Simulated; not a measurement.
# Relaxation around Bi on the B site in BAs

Bi on the B site in BAs, a crystal with space group F4̄3m: neutral, in a supercell of 54 atoms. The atoms were relaxed with r²SCAN.

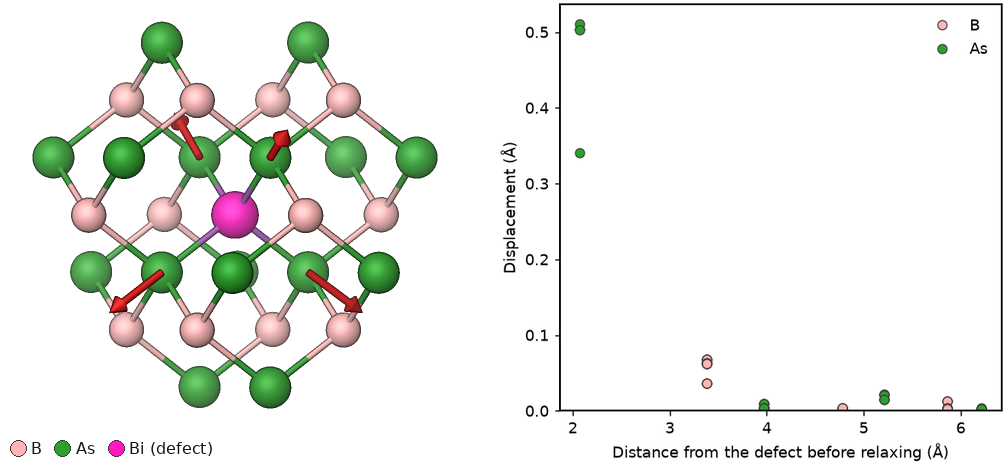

Left: the surroundings of the defect before relaxing, with arrows 3 times as long as the displacements. Right: how far each other atom moves.

The nearest neighbours of the Bi atom are four As. Their distance from it grows from 2.07 to 2.54 Å on average. Bi itself leaves the site's centre by 0.13 Å. The largest displacement of another atom is 0.51 Å; beyond 5.1 Å, half the shortest distance between a defect and its periodic image, no atom moves by more than 0.03 Å.

The run (relaxation of atoms, r2SCAN, BiB26As27, 54 atoms, k-mesh 2×2×2, cutoff 500 eV) took 7.2 min on 4 threads of Arm Neoverse V2, shared host.
